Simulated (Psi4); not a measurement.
# Energy and gradient calculation of BNH₃

System: BNH₃, multiplicity 2.
Method: HF/3-21G, UHF (Psi4 1.11).

The geometry comes from this level: PBE0-D4/def2-TZVP.

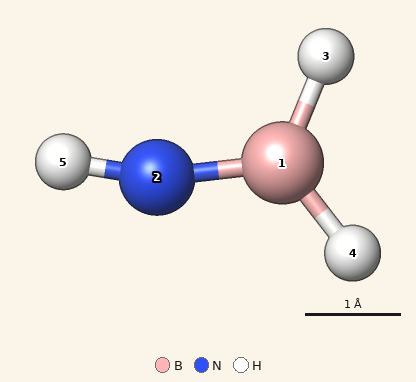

*The structure (ball-and-stick view, seen on its broad side; atoms are numbered from 1 in the order of the input).*

### Key numbers

```csv
quantity,value
outcome,converged
total energy,−80.393525 hartree
basis functions,24
largest force,2.464 eV/Å
⟨S²⟩,0.778
dipole moment,2.00 D
hardware,"1 thread of AMD EPYC (Zen 3), 24 GiB of memory available, shared host"
wall time,1.9 s
peak memory,0.18 GiB
```

### The input (run.py)
```python
import psi4

psi4.set_memory('1600 MB')
psi4.set_num_threads(1)
psi4.set_output_file('bh3n.out', False)

with open('bh3n.xyz') as f:
    atoms = ''.join(f.readlines()[2:])
geom = psi4.geometry('0 2\n' + atoms + 'symmetry c1')

options = {'basis': '3-21G', 'reference': 'uhf', 'puream': True, 'e_convergence': 1e-09, 'd_convergence': 1e-08, 'scf_type': 'pk', 'maxiter': 200}
psi4.set_options(options)

e, wfn = psi4.gradient("hf", molecule=geom, return_wfn=True)
psi4.oeprop(wfn, "QUADRUPOLE", "LOWDIN_CHARGES", "MAYER_INDICES")
print('gradient / Eh bohr^-1')
print(e.np.round(6))
print(f'energy = {wfn.energy():.10f} Eh')
```

### File bh3n.xyz
```
5
BH3N
B     -0.310800    -0.370100    -0.091600
N      0.531200     0.655200    -0.019800
H     -0.414800    -1.107400     0.862500
H     -0.964100    -0.573100    -1.081900
H      1.208400     1.321700     0.289300
```

Launched with:
```bash
python run.py
```

### The program's output
```
Psi4 1.11 release

gradient() will perform analytic gradient computation.

   => Loading Basis Set <=

    Name: 3-21G
    Role: ORBITAL
    Keyword: BASIS

         ---------------------------------------------------------
                                   SCF
                              UHF Reference
                        1 Threads,   1525 MiB Core
         ---------------------------------------------------------

  ==> Geometry <==

    Molecular point group: c1
    Full point group: C1

    Geometry (in Angstrom), charge = 0, multiplicity = 2:

       Center              X                  Y                   Z               Mass
    ------------   -----------------  -----------------  -----------------  -----------------
         B           -0.447942480983    -0.539121513469    -0.048253139707    11.009305360000
         N            0.394057519017     0.486178486531     0.023546860293    14.003074004430
         H           -0.551942480983    -1.276421513469     0.905846860293     1.007825032230
         H           -1.101242480983    -0.742121513469    -1.038553139707     1.007825032230
         H            1.071257519017     1.152678486531     0.332646860293     1.007825032230

  Running in c1 symmetry.

  Rotational constants: A =      7.45641  B =      0.99671  C =      0.87919 [cm^-1]
  Rotational constants: A = 223537.43087  B =  29880.59827  C =  26357.36879 [MHz]
  Nuclear repulsion =   27.148135806541628

  Charge       = 0
  Multiplicity = 2
  Electrons    = 15
  Nalpha       = 8
  Nbeta        = 7

  ==> Algorithm <==

  SCF Algorithm Type is PK.
  DIIS enabled.
  MOM disabled.
  Fractional occupation disabled.
  Guess Type is SAD.
  Energy threshold   = 1.00e-09
  Density threshold  = 1.00e-08
  Integral threshold = 1.00e-12

  ==> Primary Basis <==

  Basis Set: 3-21G
    Blend: 3-21G
    Number of shells: 16
    Number of basis functions: 24
    Number of Cartesian functions: 24
    Spherical Harmonics?: true
    Max angular momentum: 1

  ==> Integral Setup <==

  Using in-core PK algorithm.
   Calculation information:
      Number of atoms:                   5
      Number of AO shells:              16
      Number of primitives:             27
      Number of atomic orbitals:        24
      Number of basis functions:        24

      Integral cutoff                 1.00e-12
      Number of threads:                 1

  Performing in-core PK
  Using 90300 doubles for integral storage.
  We computed 9301 shell quartets total.
  Whereas there are 9316 unique shell quartets.

  ==> DiskJK: Disk-Based J/K Matrices <==

    J tasked:                  Yes
    K tasked:                  Yes
    wK tasked:                  No
    Memory [MiB]:             1144
    Schwarz Cutoff:          1E-12

  Minimum eigenvalue in the overlap matrix is 3.6578268301E-02.
  Reciprocal condition number of the overlap matrix is 1.0261124522E-02.
    Using symmetric orthogonalization.

  ==> Pre-Iterations <==

  SCF Guess: Superposition of Atomic Densities via on-the-fly atomic UHF (no occupation information).

   -------------------------
    Irrep   Nso     Nmo
   -------------------------
     A         24      24
   -------------------------
    Total      24      24
   -------------------------

  ==> Iterations <==

                        Total Energy        Delta E     RMS |[F,P]|

   @UHF iter SAD:   -79.47242557020662   -7.94724e+01   0.00000e+00
   @UHF iter   1:   -80.31718499221122   -8.44759e-01   1.16209e-02 DIIS/ADIIS
   @UHF iter   2:   -80.36392665127715   -4.67417e-02   7.98266e-03 DIIS/ADIIS
   @UHF iter   3:   -80.38371585604955   -1.97892e-02   2.24556e-03 DIIS/ADIIS
   @UHF iter   4:   -80.39120059241625   -7.48474e-03   1.06185e-03 DIIS/ADIIS
   @UHF iter   5:   -80.39319494080391   -1.99435e-03   4.18653e-04 DIIS/ADIIS
   @UHF iter   6:   -80.39344809905506   -2.53158e-04   2.02946e-04 DIIS/ADIIS
   @UHF iter   7:   -80.39351306985488   -6.49708e-05   7.07581e-05 DIIS
   @UHF iter   8:   -80.39352209914915   -9.02929e-06   3.70521e-05 DIIS
   @UHF iter   9:   -80.39352485571814   -2.75657e-06   1.66296e-05 DIIS
   @UHF iter  10:   -80.39352541146185   -5.55744e-07   6.31537e-06 DIIS
   @UHF iter  11:   -80.39352547885522   -6.73934e-08   1.54132e-06 DIIS
   @UHF iter  12:   -80.39352548196960   -3.11438e-09   3.61189e-07 DIIS
   @UHF iter  13:   -80.39352548211579   -1.46187e-10   6.42376e-08 DIIS
   @UHF iter  14:   -80.39352548211913   -3.33955e-12   1.44612e-08 DIIS
   @UHF iter  15:   -80.39352548211939   -2.55795e-13   5.09417e-09 DIIS
  Energy and wave function converged.

  ==> Post-Iterations <==

   @Spin Contamination Metric:   2.804541688E-02
   @S^2 Expected:                7.500000000E-01
   @S^2 Observed:                7.780454169E-01
   @S   Expected:                5.000000000E-01
   @S   Observed:                5.000000000E-01

    Orbital Energies [Eh]
    ---------------------

    Alpha Occupied:

       1A    -15.523146     2A     -7.552564     3A     -1.185331
       4A     -0.773638     5A     -0.602332     6A     -0.578659
       7A     -0.483399     8A     -0.419758

    Alpha Virtual:

       9A      0.176291    10A      0.262823    11A      0.336795
      12A      0.380419    13A      0.442266    14A      0.612580
      15A      0.695958    16A      0.737863    17A      0.883549
      18A      1.357675    19A      1.404001    20A      1.406411
      21A      1.424860    22A      1.481856    23A      1.894684
      24A      2.577474

    Beta Occupied:

       1A    -15.489719     2A     -7.557738     3A     -1.060375
       4A     -0.753908     5A     -0.558872     6A     -0.481164
       7A     -0.419614

    Beta Virtual:

       8A      0.108966     9A      0.179574    10A      0.282409
      11A      0.341337    12A      0.388225    13A      0.503230
      14A      0.607570    15A      0.681387    16A      0.734668
      17A      0.897407    18A      1.379232    19A      1.434397
      20A      1.440672    21A      1.448409    22A      1.612865
      23A      1.917302    24A      2.626385

    Final Occupation by Irrep:
              A
    DOCC [     7 ]
    SOCC [     1 ]
    NA   [     8 ]
    NB   [     7 ]

  @UHF Final Energy:   -80.39352548211939

   => Energetics <=

    Nuclear Repulsion Energy =             27.1481358065416281
    One-Electron Energy =                -161.6431065324142367
    Two-Electron Energy =                  54.1014452437532114
    Total Energy =                        -80.3935254821194007

  UHF NO Occupations:
  HONO-2 :    6  A 1.9969698
  HONO-1 :    7  A 1.9923924
  HONO-0 :    8  A 1.0000000
  LUNO+0 :    9  A 0.0076076
  LUNO+1 :   10  A 0.0030302
  LUNO+2 :   11  A 0.0019941
  LUNO+3 :   12  A 0.0008277

Computation Completed

Properties will be evaluated at   0.000000,   0.000000,   0.000000 [a0]

Properties computed using the SCF density matrix

 Multipole Moments:

 ------------------------------------------------------------------------------------
     Multipole            Electronic (a.u.)      Nuclear  (a.u.)        Total (a.u.)
 ------------------------------------------------------------------------------------

 L = 1.  Multiply by 2.5417464519 to convert [e a0] to [Debye]
 Dipole X            :          0.6464956           -0.1195010            0.5269946
 Dipole Y            :          0.8546911           -0.2989976            0.5556936
 Dipole Z            :         -0.0508767            0.2333867            0.1825100
 Magnitude           :                                                    0.7872919

 ------------------------------------------------------------------------------------

	total time  =          1 seconds =       0.02 minutes

         ------------------------------------------------------------
                                   SCF GRAD
         ------------------------------------------------------------

  ==> Geometry <==

    Molecular point group: c1
    Full point group: C1

    Geometry (in Angstrom), charge = 0, multiplicity = 2:

       Center              X                  Y                   Z               Mass
    ------------   -----------------  -----------------  -----------------  -----------------
         B           -0.447942480983    -0.539121513469    -0.048253139707    11.009305360000
         N            0.394057519017     0.486178486531     0.023546860293    14.003074004430
         H           -0.551942480983    -1.276421513469     0.905846860293     1.007825032230
         H           -1.101242480983    -0.742121513469    -1.038553139707     1.007825032230
         H            1.071257519017     1.152678486531     0.332646860293     1.007825032230

  Nuclear repulsion =   27.148135806541628

  ==> Basis Set <==

  Basis Set: 3-21G
    Blend: 3-21G
    Number of shells: 16
    Number of basis functions: 24
    Number of Cartesian functions: 24
    Spherical Harmonics?: true
    Max angular momentum: 1

  ==> DirectJKGrad: Integral-Direct SCF Gradients <==

    Gradient:                    1
    J tasked:                  Yes
    K tasked:                  Yes
    wK tasked:                  No
    Integrals threads:           1
    Schwarz Cutoff:          1E-12

  -Total Gradient:
     Atom            X                  Y                   Z
    ------   -----------------  -----------------  -----------------
       1        0.029847954923     0.037479192454     0.000765782060
       2       -0.030121896680    -0.036339802506    -0.003144939727
       3       -0.000136770756    -0.003437076355     0.005145490962
       4       -0.003602651799    -0.001605533845    -0.004689959138
       5        0.004013364311     0.003903220252     0.001923625844

	total time  =          0 seconds =       0.00 minutes

Properties will be evaluated at   0.000000,   0.000000,   0.000000 [a0]
OEProp: No title given, name of density matrix used for the following properties is 'SCF alpha density'

 Multipole Moments:

 ------------------------------------------------------------------------------------
     Multipole            Electronic (a.u.)      Nuclear  (a.u.)        Total (a.u.)
 ------------------------------------------------------------------------------------

 L = 1.  Multiply by 2.5417464519 to convert [e a0] to [Debye]
 Dipole X            :          0.6464956           -0.1195010            0.5269946
 Dipole Y            :          0.8546911           -0.2989976            0.5556936
 Dipole Z            :         -0.0508767            0.2333867            0.1825100
 Magnitude           :                                                    0.7872919

 L = 2.  Multiply by 1.3450342976 to convert [e a0^2] to [Debye ang]
 Quadrupole XX       :        -26.2421562           16.9811268           -9.2610294
 Quadrupole XY       :        -17.9279082           18.9449833            1.0170751
 Quadrupole XZ       :         -3.8665903            4.1892119            0.3226215
 Quadrupole YY       :        -32.9135893           23.6279883           -9.2856010
 Quadrupole YZ       :         -0.1728277            0.7432545            0.5704268
 Quadrupole ZZ       :        -17.7040749            7.2325780          -10.4714969
 Traceless XX        :         -0.6222161            1.0338958            0.4116797
 Traceless YY        :         -7.2936492            7.6807573            0.3871081
 Traceless ZZ        :          7.9158653           -8.7146530           -0.7987878

 ------------------------------------------------------------------------------------
  Lowdin Charges: (a.u.)
   Center  Symbol    Alpha    Beta     Spin     Total
       1     B     2.41604  2.64817 -0.23213 -0.06421
       2     N     4.10745  3.02060  1.08685 -0.12805
       3     H     0.56492  0.45731  0.10761 -0.02224
       4     H     0.55281  0.46774  0.08508 -0.02055
       5     H     0.35878  0.40618 -0.04741  0.23504

  Total alpha =  8.00000, Total beta =  7.00000, Total charge =  0.00000

  Mayer Bond Indices:

  Total Bond Index:
  Irrep: 1 Size: 5 x 5

                 1                   2                   3                   4                   5

    1     0.00000000000000     1.30296391827680     0.93105408044199     0.94449865103456     0.01212267840700
    2     1.30296391827680     0.00000000000000     0.02052652609642     0.01681579308092     0.81983736129410
    3     0.93105408044199     0.02052652609642     0.00000000000000    -0.00434633205140     0.00038875747015
    4     0.94449865103456     0.01681579308092    -0.00434633205140     0.00000000000000     0.00242911138317
    5     0.01212267840700     0.81983736129410     0.00038875747015     0.00242911138317     0.00000000000000

  Alpha Contribution:
  Irrep: 1 Size: 5 x 5

                 1                   2                   3                   4                   5

    1     0.00000000000000     0.54327070465916     0.46159713029516     0.46571109275389     0.00930934013165
    2     0.54327070465916     0.00000000000000     0.00011609268791     0.00292317722334     0.37891300422365
    3     0.46159713029516     0.00011609268791     0.00000000000000    -0.00300597600563     0.00006413578038
    4     0.46571109275389     0.00292317722334    -0.00300597600563     0.00000000000000     0.00202775625490
    5     0.00930934013165     0.37891300422365     0.00006413578038     0.00202775625490     0.00000000000000

  Beta Contribution:
  Irrep: 1 Size: 5 x 5

                 1                   2                   3                   4                   5

    1     0.00000000000000     0.75969321361764     0.46945695014683     0.47878755828067     0.00281333827535
    2     0.75969321361764     0.00000000000000     0.02041043340852     0.01389261585758     0.44092435707045
    3     0.46945695014683     0.02041043340852     0.00000000000000    -0.00134035604577     0.00032462168977
    4     0.47878755828067     0.01389261585758    -0.00134035604577     0.00000000000000     0.00040135512827
    5     0.00281333827535     0.44092435707045     0.00032462168977     0.00040135512827     0.00000000000000

  Atomic Valences:

 #  #
 Irrep: 1
      1:    3.190639328160349
      2:    2.160143598748243
      3:    0.947623031957169
      4:    0.959397223447252
      5:    0.834777908554411
```

### Standard output
```
gradient / Eh bohr^-1
[[ 0.029848  0.037479  0.000766]
 [-0.030122 -0.03634  -0.003145]
 [-0.000137 -0.003437  0.005145]
 [-0.003603 -0.001606 -0.00469 ]
 [ 0.004013  0.003903  0.001924]]
energy = -80.3935254821 Eh
```

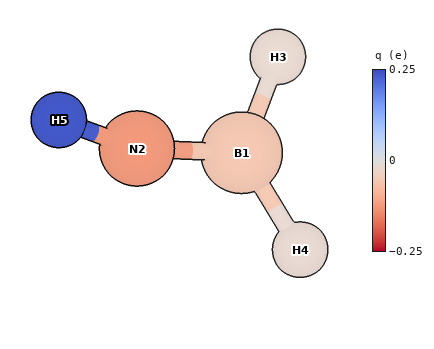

*Löwdin charges, as the colour of each atom (ball-and-stick view, seen at a tilt; atoms are numbered from 1 in the order of the input).*

By element: B −0.06, N −0.13 and H −0.02 to +0.24 e.
